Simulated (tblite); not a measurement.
**Frequency calculation of BH4**

The run: frequency calculation of BH4, multiplicity 2. Method and program: GFN2-xTB harmonic vibrations, gas phase (tblite 0.8.0).

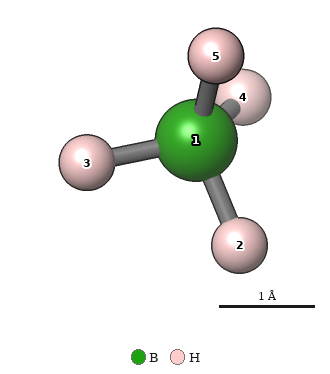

*The structure (ball-and-stick view, seen at a tilt; atoms are numbered from 1 in the order of the input).*

Bond lengths as drawn: B–H 1.20 Å.

Input:
```
{"job": {"kind": "ir", "xc": "GFN2-xTB", "basis": "xTB"}, "charge": 0, "multiplicity": 2}
B      0.006902     0.002626    -0.013332
H     -0.892977    -0.715986    -0.338183
H      0.224714    -0.398242     1.093036
H     -0.423591     1.064266    -0.359947
H      1.118297     0.061092    -0.452670
```

The first line tells a small driver script what to run in tblite; the rest is the geometry in Å.

Run on 1 CPU thread, shared host.

Run as:
```bash
OMP_NUM_THREADS=1 python <driver script> task.json out
```

The program's output:
```
mode    cm-1     km/mol
  1     768.4    319.93
  2     769.0    319.27
  3     992.2     65.65
  4    1146.2      0.00
  5    1319.2      0.01
  6    2240.9      2.50
  7    2386.9      4.22
  8    2388.6     77.31
  9    2390.9     81.71
ZPE 86.145  H(298)-E 96.705  G(298)-E 35.650 kJ/mol  S 204.78 J/(mol K)
```

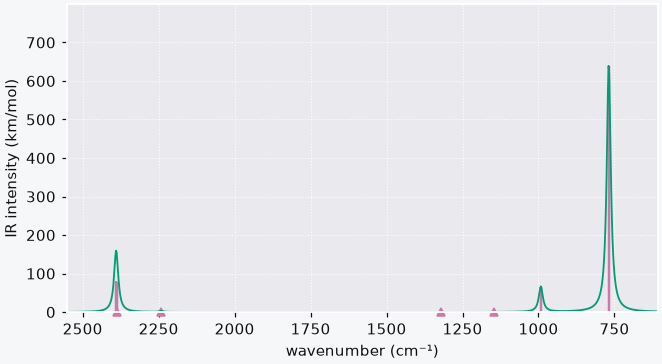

*Harmonic infrared spectrum, unscaled: sticks (degenerate modes added up, dark ones marked on the axis) with a Lorentzian envelope of 16 cm⁻¹ full width, scaled to the tallest stick.*

9 modes from 768 to 2391 cm⁻¹, none imaginary. The strongest line is at 769 cm⁻¹ (639 km/mol). All modes, in cm⁻¹ (km/mol): 768 (320), 769 (319), 992 (66), 1146 (0.0), 1319 (0.0), 2241 (2.5), 2387 (4.2), 2389 (77), 2391 (82).

Key numbers:

```tsv
quantity	value
outcome	converged
total energy	−86.8225 eV
zero-point energy	20.5890 kcal/mol
peak memory	0.43 GiB
```

The GFN2-xTB harmonic vibrations run behind this (5 atoms in its input) needed 0.11 s of wall time on one thread of Arm Neoverse N1. The machine was shared with other jobs, which can slow a run.
